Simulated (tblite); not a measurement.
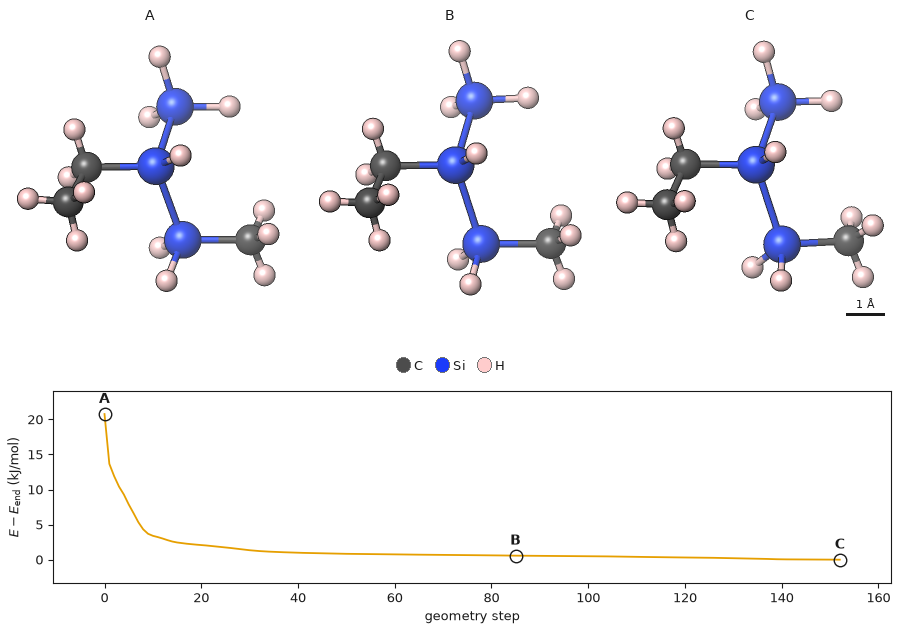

Frames of a relaxation of C3H14Si3, marked on the history of the run. Style: ball-and-stick. Shown at a tilt.

Theory: tblite 0.8.0, GFN2-xTB geometry optimisation, gas phase. 

Q: Describe the path.

A: An H atom moves most after the best rigid fit: 0.81 Å. By element the largest moves are H 0.81 Å, Si 0.34 Å, C 0.20 Å. Some distances before and after: C–Si 1.838 → 1.900 Å, Si–Si 2.293 → 2.331 Å, C–Si 1.883 → 1.916 Å, H–Si 1.497 → 1.466 Å. Bond angles that change, for instance: Si–Si–Si 105.8° → 116.5°, Si–Si–H 109.0° → 115.5°, Si–Si–H 109.7° → 115.5°. Among other motions, groups turn about Si–Si by about 20°. After 152 geometry steps the energy has fallen by 20.8 kJ/mol. Cost: 2.1 s on 1 thread of Arm Neoverse N1 (shared host). From step 0 to 85: an H atom moves most (0.38 Å), energy −20.2 kJ/mol. From step 85 to 152: H atoms move most (0.46 Å), energy −0.57 kJ/mol.
